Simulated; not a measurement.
# 2H-WS₂ 6 layers, 2H (AA'): how its atoms lie

2H-WS₂ 6 layers, 2H (AA'); a = 3.155 Å in the plane. The picture shows the structure after relaxing cell and atoms with PBE with D3(BJ) dispersion.

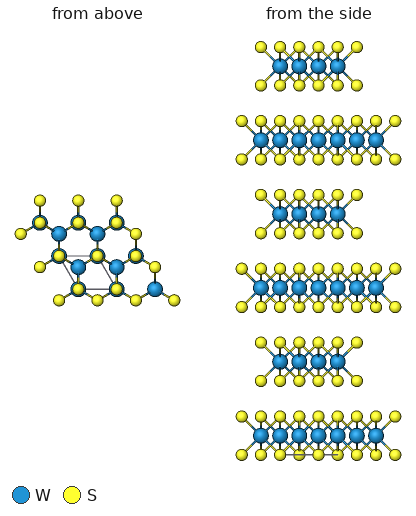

Six layers lie on one another. The gap between them, from the highest nuclei of one to the lowest of the next, measures 2.92 or 2.93 Å, and no bonds cross it. The closest atoms on its two sides are 3.45 Å apart. Around each W lie six S, at the corners of a trigonal prism, 2.41 Å away. Seen from above, the lower neighbours of W hide right under the upper ones, as in any trigonal prism that stands upright.

Run time: 11 min on 4 threads of Arm Neoverse V1, shared host (cell relaxation, PBE-D3(BJ), WS2, 18 atoms, k-mesh 12×12×1, cutoff 420 eV).
